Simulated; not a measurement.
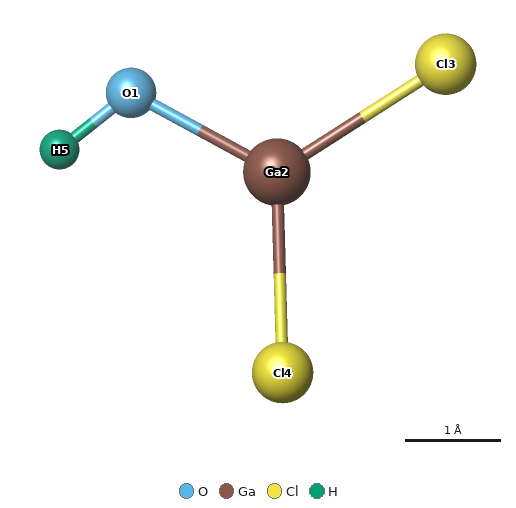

*The structure as given in the input (ball-and-stick view, seen on its broad side; atoms are numbered from 1 in the order of the input). Sticks mark near contacts.*

**Geometry relaxation of GaHCl₂O**

- system: GaHCl₂O
- method: HF/6-31G*, RHF

The geometry comes from this level: PBE0-D4/def2-TZVP. Figures and captions count atoms from 1; the log counts them from 0 in places.

### Input
```yaml
basis:
  gaussian:
    orbitals: "6-31G*"
crystal:
  periodic: [false, false, false]
  atoms:
    - {symbol: O, position_ang: [0.254500, 1.354600, 0.245900]}
    - {symbol: Ga, position_ang: [0.118500, -0.394500, 0.056800]}
    - {symbol: Cl, position_ang: [1.500000, -1.634900, 1.057700]}
    - {symbol: Cl, position_ang: [-1.407900, -1.236300, -1.155800]}
    - {symbol: H, position_ang: [-0.415200, 1.837400, -0.246000]}
output:
  orbitals: {seedname: orbitals}
relax:
  f_tol: 0.002
hamiltonian:
  xc: hf
```

Hardware: 1 thread of Arm Neoverse V2, 24 GiB of memory available, shared host.

Launched with:
```bash
dft run molecule.yaml --threads 1 --pin off --max-ram 3480MiB --events-out events.jsonl --progress --plain --runs-dir runs
```

### What the program printed
```
The last accepted step is kept in runs//last_step.txt (removed where the run ends without a failure and the disk answers)
Functional definition: HF
  name "HF"
  exchange = exact_x
  correlation = 0
893 factors; integrals over basis functions are off by at most 3.1e-4 eV
mean field evaluation 1: about -79386.9425 eV, gradient 3.7e1 eV
mean field evaluation 2: about -79386.9921 eV, gradient 3.7e1 eV
mean field evaluation 4: about -79389.7272 eV, gradient 2.6e0 eV
mean field evaluation 8: about -79389.7500 eV, gradient 9.6e-5 eV
mean field -79389.75002748 eV, -2917.5195012045 hartree, gradient 1.1e-5 eV, S^2 0.000000; 0 other end points of the search recorded, 0 dependent functions left out
the calculation of the forces begins
reference -79389.75002748 eV, -2917.5195012045 hartree; 37, 37 occupied and 53, 53 virtual orbitals, 893 factors
relax step   1: F+E_penalty+E_count = -79389.75002748 eV  Δ(F+E_penalty+E_count) = +0.000e0 eV  max|allowed force component| = 6.443e-1 eV/Å  Δτ_max = 0.0000 Å  (36 SCF iters, accepted)
these checks for a lower state are left out or cut short: starts, cluster_reference, orbital_swaps, neighbouring_geometries, increment
893 factors; integrals over basis functions are off by at most 3.0e-4 eV
mean field evaluation 16: about -79389.7623 eV, gradient 1.6e-3 eV
mean field -79389.76231159 eV, -2917.5199526374 hartree, gradient 1.4e-5 eV, S^2 0.000000; 0 other end points of the search recorded, 0 dependent functions left out
the calculation of the forces begins
reference -79389.76231159 eV, -2917.5199526374 hartree; 37, 37 occupied and 53, 53 virtual orbitals, 893 factors
relax step   2: F+E_penalty+E_count = -79389.76231159 eV  Δ(F+E_penalty+E_count) = -1.228e-2 eV  max|allowed force component| = 1.761e-1 eV/Å  Δτ_max = 0.0219 Å  (34 SCF iters, accepted)
these checks for a lower state are left out or cut short: starts, cluster_reference, orbital_swaps, neighbouring_geometries, increment
893 factors; integrals over basis functions are off by at most 3.0e-4 eV
mean field -79389.76453676 eV, -2917.5200344107 hartree, gradient 1.4e-5 eV, S^2 0.000000; 0 other end points of the search recorded, 0 dependent functions left out
the calculation of the forces begins
reference -79389.76453676 eV, -2917.5200344107 hartree; 37, 37 occupied and 53, 53 virtual orbitals, 893 factors
relax step   3: F+E_penalty+E_count = -79389.76453676 eV  Δ(F+E_penalty+E_count) = -2.225e-3 eV  max|allowed force component| = 1.159e-1 eV/Å  Δτ_max = 0.0129 Å  (36 SCF iters, accepted)
these checks for a lower state are left out or cut short: starts, cluster_reference, orbital_swaps, neighbouring_geometries, increment
893 factors; integrals over basis functions are off by at most 3.0e-4 eV
mean field evaluation 32: about -79389.7656 eV, gradient 1.4e-5 eV
mean field -79389.76564378 eV, -2917.5200750929 hartree, gradient 1.4e-5 eV, S^2 0.000000; 0 other end points of the search recorded, 0 dependent functions left out
the calculation of the forces begins
reference -79389.76564378 eV, -2917.5200750929 hartree; 37, 37 occupied and 53, 53 virtual orbitals, 893 factors
relax step   4: F+E_penalty+E_count = -79389.76564378 eV  Δ(F+E_penalty+E_count) = -1.107e-3 eV  max|allowed force component| = 2.822e-2 eV/Å  Δτ_max = 0.0190 Å  (34 SCF iters, accepted)
these checks for a lower state are left out or cut short: starts, cluster_reference, orbital_swaps, neighbouring_geometries, increment
893 factors; integrals over basis functions are off by at most 2.9e-4 eV
mean field -79389.76559455 eV, -2917.5200732837 hartree, gradient 1.4e-5 eV, S^2 0.000000; 0 other end points of the search recorded, 0 dependent functions left out
the calculation of the forces begins
reference -79389.76559455 eV, -2917.5200732837 hartree; 37, 37 occupied and 53, 53 virtual orbitals, 893 factors
relax step   5: F+E_penalty+E_count = -79389.76559455 eV  Δ(F+E_penalty+E_count) = +4.923e-5 eV  max|allowed force component| = 2.330e-2 eV/Å  Δτ_max = 0.0129 Å  (35 SCF iters, rejected (line search))
these checks for a lower state are left out or cut short: starts, cluster_reference, orbital_swaps, neighbouring_geometries, increment
893 factors; integrals over basis functions are off by at most 3.0e-4 eV
mean field -79389.76577901 eV, -2917.5200800626 hartree, gradient 9.4e-6 eV, S^2 0.000000; 0 other end points of the search recorded, 0 dependent functions left out
the calculation of the forces begins
reference -79389.76577901 eV, -2917.5200800626 hartree; 37, 37 occupied and 53, 53 virtual orbitals, 893 factors
relax step   6: F+E_penalty+E_count = -79389.76577901 eV  Δ(F+E_penalty+E_count) = -1.352e-4 eV  max|allowed force component| = 3.061e-3 eV/Å  Δτ_max = 0.0065 Å  (27 SCF iters, accepted)
these checks for a lower state are left out or cut short: starts, cluster_reference, orbital_swaps, neighbouring_geometries, increment
893 factors; integrals over basis functions are off by at most 3.0e-4 eV
mean field -79389.76578066 eV, -2917.5200801234 hartree, gradient 1.3e-5 eV, S^2 0.000000; 0 other end points of the search recorded, 0 dependent functions left out
the calculation of the forces begins
reference -79389.76578066 eV, -2917.5200801234 hartree; 37, 37 occupied and 53, 53 virtual orbitals, 893 factors
relax step   7: F+E_penalty+E_count = -79389.76578066 eV  Δ(F+E_penalty+E_count) = -1.654e-6 eV  max|allowed force component| = 1.421e-3 eV/Å  Δτ_max = 0.0017 Å  (26 SCF iters, accepted)
```

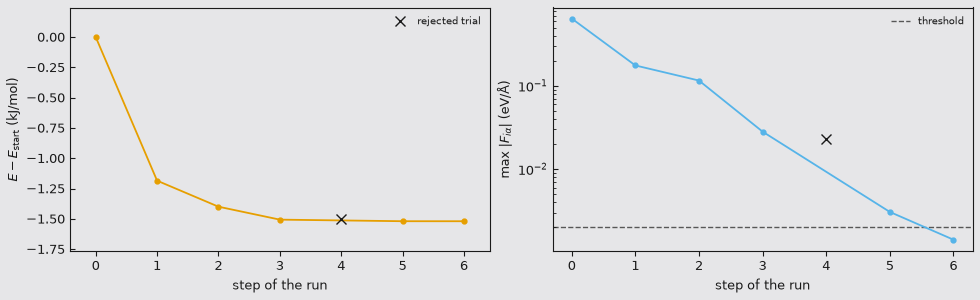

*Progress of the relaxation, step by step (the first geometry is step 0 here and step 1 in the log).*

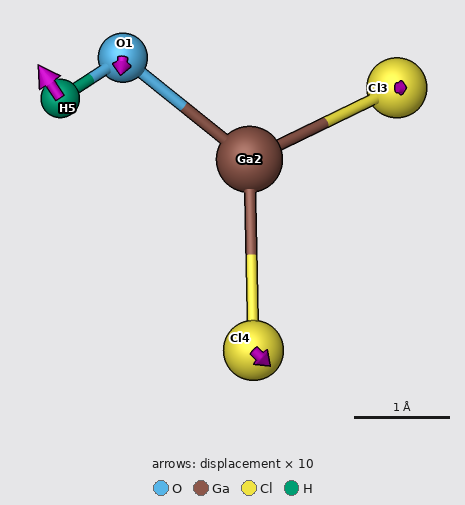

*The starting structure with the displacements as pink arrows, magnified 10 times (ball-and-stick view, seen at a tilt). The two geometries are laid on each other by the best rigid fit.*

The largest move after the best rigid fit is that of H5, 0.044 Å. Largest moves by element: H 0.044 Å, Cl 0.026 Å, O 0.022 Å, Ga 0.004 Å. Distances before and after: Ga2–Cl3 2.109 → 2.125 Å, Ga2–Cl4 2.123 → 2.139 Å, O1–H5 0.961 → 0.948 Å, O1–Ga2 1.765 → 1.754 Å. Among the angles that change: Ga2–O1–H5 112.9° → 117.1°. Over 6 geometry steps the energy falls by 1.52 kJ/mol. Largest force component: 0.64 eV/Å at the start, 0.0014 eV/Å at the end. The line search rejected the trial step at point 4 (counted from 0) and went back. (Atoms are counted from 1 in the order of the input.)

```
893 factors; integrals over basis functions are off by at most 3.0e-4 eV
mean field -79389.76578066 eV, -2917.5200801234 hartree, gradient 1.3e-5 eV, S^2 0.000000; 1 other end points of the search recorded, 0 dependent functions left out
the calculation of the forces begins
reference -79389.76578066 eV, -2917.5200801234 hartree; 37, 37 occupied and 53, 53 virtual orbitals, 893 factors
Total energy: -79389.76578066 eV, -2917.5200801234 hartree
Atom 0 at     0.237594     1.349440     0.233276 Å, force     0.000180     0.000089    -0.001421 eV/Å
Atom 1 at     0.116997    -0.390927     0.055865 Å, force     0.000081    -0.000521     0.001149 eV/Å
Atom 2 at     1.505954    -1.646219     1.061538 Å, force     0.000022    -0.000052    -0.000028 eV/Å
Atom 3 at    -1.411779    -1.261699    -1.159953 Å, force     0.000080     0.000292    -0.000419 eV/Å
Atom 4 at    -0.398866     1.875705    -0.232126 Å, force    -0.000363     0.000192     0.000718 eV/Å
Dipole moment:    -0.212712     0.270152    -0.151315 e Å
```

### Trajectory as extended XYZ (Å, eV, eV/Å), 7 frames, from step=1 to step=7
```
5
Properties=species:S:1:pos:R:3:forces:R:3 step=1 energy=-79389.75003
O     0.2545    1.3546    0.2459   -0.6443   0.0605  -0.4934
Ga    0.1185   -0.3945    0.0568    0.1093   0.4472   0.1062
Cl    1.5000   -1.6349    1.0577    0.1933  -0.2123   0.1381
Cl   -1.4079   -1.2363   -1.1558   -0.1872  -0.0996  -0.1488
H    -0.4152    1.8374   -0.2460    0.5290  -0.1959   0.3979
5
Properties=species:S:1:pos:R:3:forces:R:3 step=2 energy=-79389.76231
O     0.2433    1.3594    0.2366   -0.1761  -0.1587  -0.1415
Ga    0.1253   -0.3896    0.0624    0.0737   0.1602   0.0627
Cl    1.5094   -1.6536    1.0642   -0.0107   0.0055  -0.0076
Cl   -1.4112   -1.2347   -1.1584   -0.0200  -0.0274  -0.0162
H    -0.4169    1.8447   -0.2462    0.1331   0.0204   0.1026
5
Properties=species:S:1:pos:R:3:forces:R:3 step=3 energy=-79389.76454
O     0.2398    1.3565    0.2355   -0.0238  -0.1159  -0.0264
Ga    0.1238   -0.3876    0.0609    0.0183   0.0187   0.0182
Cl    1.5080   -1.6527    1.0629   -0.0152   0.0180  -0.0114
Cl   -1.4116   -1.2446   -1.1589    0.0183   0.0017   0.0130
H    -0.4101    1.8548   -0.2418    0.0024   0.0775   0.0067
5
Properties=species:S:1:pos:R:3:forces:R:3 step=4 energy=-79389.76564
O     0.2404    1.3519    0.2297   -0.0041  -0.0111   0.0065
Ga    0.1192   -0.3891    0.0591   -0.0033  -0.0282  -0.0181
Cl    1.5059   -1.6497    1.0623   -0.0084   0.0121  -0.0028
Cl   -1.4108   -1.2570   -1.1601    0.0147   0.0079   0.0167
H    -0.4048    1.8703   -0.2324    0.0012   0.0193  -0.0023
5
Properties=species:S:1:pos:R:3:forces:R:3 step=5 energy=-79389.76560 accepted=F
O     0.2329    1.3485    0.2392    0.0016   0.0176  -0.0233
Ga    0.1189   -0.3911    0.0522   -0.0233  -0.0047   0.0207
Cl    1.5061   -1.6455    1.0613    0.0046  -0.0009  -0.0058
Cl   -1.4133   -1.2634   -1.1587    0.0104   0.0037  -0.0053
H    -0.3947    1.8778   -0.2354    0.0067  -0.0157   0.0137
5
Properties=species:S:1:pos:R:3:forces:R:3 step=6 energy=-79389.76578
O     0.2384    1.3498    0.2321   -0.0008  -0.0012   0.0006
Ga    0.1175   -0.3907    0.0563   -0.0008  -0.0031  -0.0021
Cl    1.5058   -1.6468    1.0619   -0.0007   0.0015  -0.0003
Cl   -1.4116   -1.2608   -1.1600    0.0015   0.0006   0.0017
H    -0.4003    1.8749   -0.2317    0.0007   0.0021   0.0000
5
Properties=species:S:1:pos:R:3:forces:R:3 step=7 energy=-79389.76578
O     0.2376    1.3494    0.2333    0.0002   0.0001  -0.0014
Ga    0.1170   -0.3909    0.0559    0.0001  -0.0005   0.0011
Cl    1.5060   -1.6462    1.0615    0.0000  -0.0001   0.0000
Cl   -1.4118   -1.2617   -1.1600    0.0001   0.0003  -0.0004
H    -0.3989    1.8757   -0.2321   -0.0004   0.0002   0.0007
```

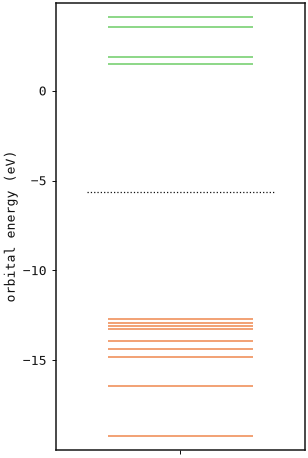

*Orbital energies near the frontier; the dotted line parts filled from empty levels, and levels within 0.02 eV of each other stand side by side.*

Highest filled −12.73 eV, lowest empty 1.51 eV, 14.24 eV apart.

### Results in brief

| quantity | value |
| --- | --- |
| outcome | converged |
| total energy | −2917.520080 hartree |
| basis functions | 90 |
| largest force | 0.001 eV/Å |
| SCF solution under orbital rotations | stable |
| HOMO | −12.73 eV |
| LUMO | 1.51 eV |
| dipole moment | 1.80 D |
| wall time | 17 s |
| peak memory | 0.18 GiB |
